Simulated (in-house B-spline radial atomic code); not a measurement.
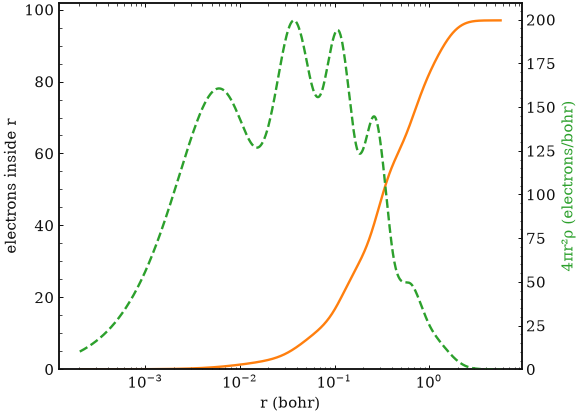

Es²⁺ (Z = 99, 97 electrons) in the configuration [Rn] 5f11 (high spin). The calculation used an in-house B-spline radial code at this level: scalar-relativistic (spin-free one-electron X2C) Hartree-Fock, spin-polarised, average of configuration, Fermi nucleus, basis-set limit. Radial functions and radii carry no picture-change correction.

The plot shows the number of electrons inside radius r (solid) and the radial density 4πr²ρ (dashed).

**Read the plot.**

The count levels off at 97 electrons. Half of them lie within 0.322 bohr, 90 % within 1.25 bohr and 99 % within 2.35 bohr. The radial density has minima at 0.015, 0.067 and 0.19 bohr, where the count stands at 2.0, 10.8 and 30.1; these part the shells that the density resolves.

A run of the calculation behind this took 0.4 s (wall time) on one thread (processor not recorded).
